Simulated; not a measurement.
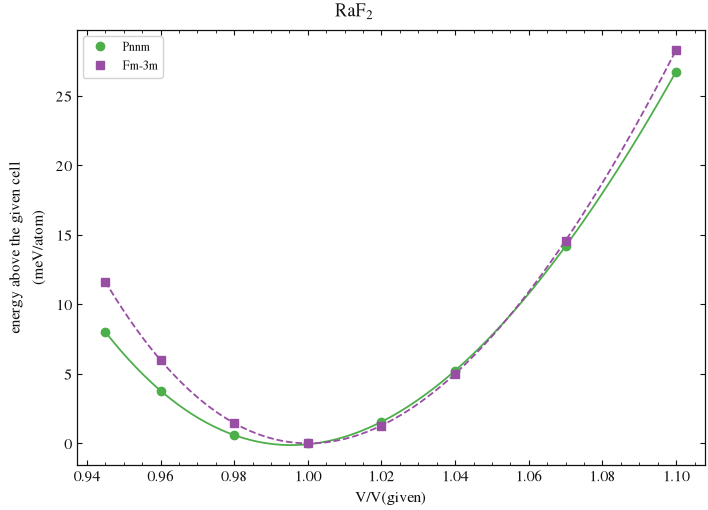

The figure shows the energy above the given cell against V/V(given), with one curve for each structure, for RaF₂. Each energy curve has its own zero, so the curves don't rank the structures.

Computed with an electronic-structure code: plane-wave density functional theory, PAW datasets, Gaussian smearing 0.05 eV: equation of state, the given cell scaled in volume with shape and atoms relaxed at each volume (as far as symmetry leaves them free); third-order Birch-Murnaghan fit. Level: PBE, no spin polarisation.

```json
{"setting": "PAW set", "value": "soft_2"}
{"setting": "wave cutoff", "value": "600 eV"}
```

Settings that differ: Pnnm: k mesh 4×4×6; Fm-3m: k mesh 10×10×10; V(given) differs: Pnnm 26.85 Å³/atom, Fm-3m 22.28 Å³/atom.

Give the values behind the plot as a table.

Pnnm:
| V/V(given) | energy above the given cell (meV/atom) |
| --- | --- |
| 0.945 | 8.02 |
| 0.960 | 3.79 |
| 0.980 | 0.57 |
| 1.000 | 0.00 |
| 1.020 | 1.51 |
| 1.040 | 5.22 |
| 1.070 | 14.21 |
| 1.100 | 26.74 |

Fm-3m:
| V/V(given) | energy above the given cell (meV/atom) |
| --- | --- |
| 0.945 | 11.64 |
| 0.960 | 5.99 |
| 0.980 | 1.46 |
| 1.000 | 0.00 |
| 1.020 | 1.28 |
| 1.040 | 5.01 |
| 1.070 | 14.59 |
| 1.100 | 28.30 |

Wall-clock times, where recorded: PBE single point (9 runs, 3 to 6 atoms), 8 s to 1.7 min each on 2 to 4 threads; PBE fixed-volume relaxation (7 runs, 6 atoms), 26 s to 2 min each on 4 threads. The processor wasn't recorded. This isn't a like-for-like benchmark. The program was a development build.
